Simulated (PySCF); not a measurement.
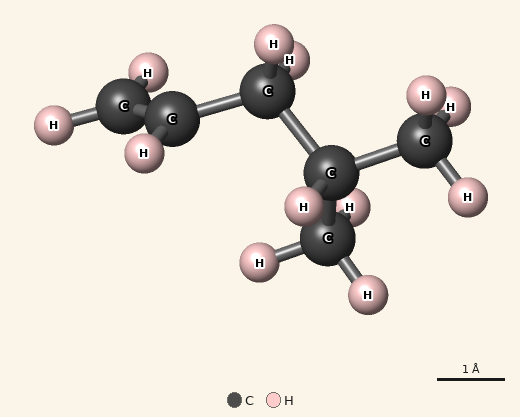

Starting structure of C6H12. A ball-and-stick model, seen at a tilt.

The start comes from GFN2-xTB. Its atoms were then displaced at random by about 0.01 Å.

The calculation used PBE0-D3(BJ)/def2-TZVP geometry optimisation, gas phase in PySCF 2.14.0, density-fitted response routines.

```xyz
18

C    -2.7075   -0.2383    0.1493
C    -1.6805    0.5598    0.3110
C    -0.4906    0.5672   -0.5799
C     0.8513    0.2735    0.2064
C     0.7701   -1.1455    0.7825
C     2.0344    0.4446   -0.6943
H    -2.7780   -0.9183   -0.6691
H    -3.5616   -0.1739    0.8014
H    -1.6407    1.2665    1.1608
H    -0.5946   -0.1688   -1.3585
H    -0.3870    1.5548   -1.0240
H     0.8999    0.9892    1.0425
H     1.6487   -1.3384    1.3512
H     0.6722   -1.8727    0.0034
H    -0.0893   -1.2606    1.4528
H     2.0904    1.4670   -1.0779
H     2.9544    0.2521   -0.1385
H     1.9809   -0.2462   -1.5249
```

> Where does the relaxation end?

The energy falls by 2.89 kcal/mol in 5 geometry steps. The largest moves after the best rigid fit, 0.061 Å, are those of H9 and H13. By element the largest moves are H 0.061 Å, C 0.047 Å. Among the contacts that change: C3–C4 1.583 → 1.532 Å, C5–H13 1.064 → 1.093 Å, C4–C6 1.497 → 1.521 Å, C3–H10 1.076 → 1.096 Å. Bond angles that change, for instance: C3–C4–C5 108.3° → 111.4°, H10–C3–H11 109.6° → 106.7°, H13–C5–H14 110.0° → 107.7°. The run took 8 min on 2 threads of Intel(R) Xeon(R) Processor @ 2.50GHz, on a shared host.

History of the run:

```json
{"step": "0", "E − E(0), kcal/mol": "0.00"}
{"step": "1", "E − E(0), kcal/mol": "-2.82"}
{"step": "2", "E − E(0), kcal/mol": "-2.87"}
{"step": "3", "E − E(0), kcal/mol": "-2.87"}
{"step": "4", "E − E(0), kcal/mol": "-2.89"}
{"step": "5", "E − E(0), kcal/mol": "-2.89"}
```

Final geometry:

```xyz
18

C    -2.7452   -0.2108    0.1432
C    -1.6901    0.5752    0.3043
C    -0.4706    0.5702   -0.5532
C     0.8194    0.2570    0.2125
C     0.7905   -1.1459    0.7982
C     2.0297    0.4484   -0.6882
H    -2.7896   -0.9378   -0.6621
H    -3.6027   -0.1553    0.8038
H    -1.6871    1.2878    1.1287
H    -0.5928   -0.1536   -1.3675
H    -0.3608    1.5567   -1.0212
H     0.8933    0.9734    1.0416
H     1.7065   -1.3583    1.3550
H     0.7046   -1.8916    0.0010
H    -0.0585   -1.2831    1.4706
H     2.0812    1.4683   -1.0779
H     2.9592    0.2449   -0.1510
H     1.9855   -0.2334   -1.5434
```

The end point in the same view:

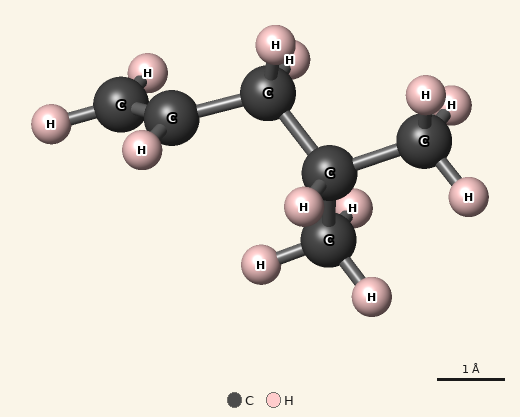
